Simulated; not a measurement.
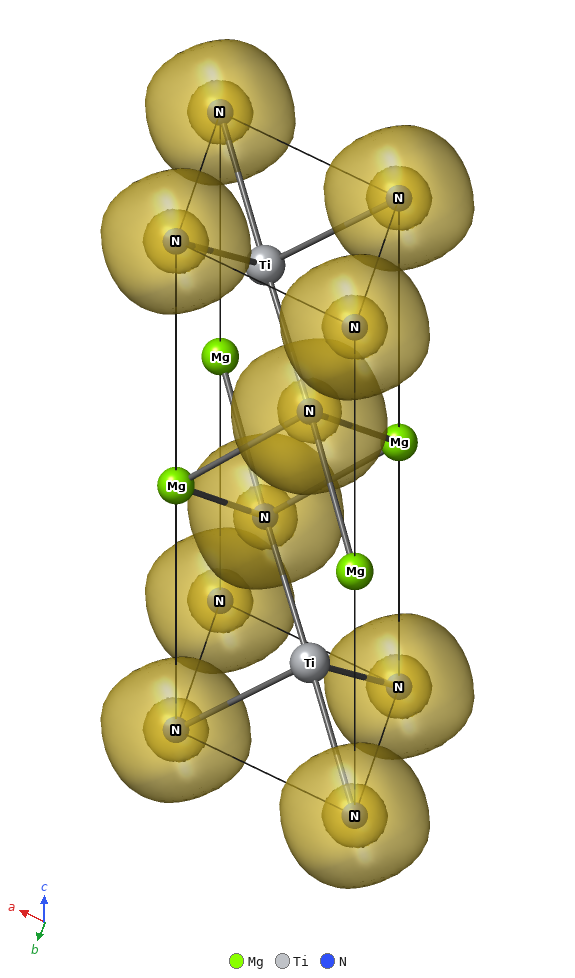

Figure 1: MgTi2N3. Isosurface of the electron localisation function at 0.65 (yellow), seen at an oblique angle. Only the valence region is drawn (cores and ρ < 0.01 e/Å³ removed). Sticks mark near contacts.

Space group P-3m1; a generated structure, not necessarily the stable one; computed without spin polarisation.

Level of theory: DFT PBE, scalar-relativistic, plane waves, PAW.

In a PAW calculation such maps are meaningful between the atoms, not at the nuclei.

Identify the bonds, lone pairs and shells in this picture.

The surface consists of three regions wrapped around N (the valence shell of each), counted in one cell of 6 atoms. Any copies at cell faces, edges or corners count once.

Values along some short contacts:
Ti–N (2.08 Å): the ELF peaks at about 0.80 in the valence shell of N, 0.7 Å from its nucleus, and is about 0.25 at the midpoint (no shared electron pair shows on this line). Mg–N (2.20 Å): the ELF peaks at about 0.85 in the valence shell of N, 0.7 Å from its nucleus, and is about 0.40 at the midpoint.

The PBE cell relaxation behind this (6 atoms in its input) took 29 s of wall time on one thread of AMD EPYC 7R43 (Zen 3), with a peak memory of 0.49 GiB. Launch command: `dft run input.yaml --threads 1 --pin off --max-ram 2560MiB --backend cpu --events-out ev --progress --plain --runs-dir out`. The host was shared, and the program was a development build.
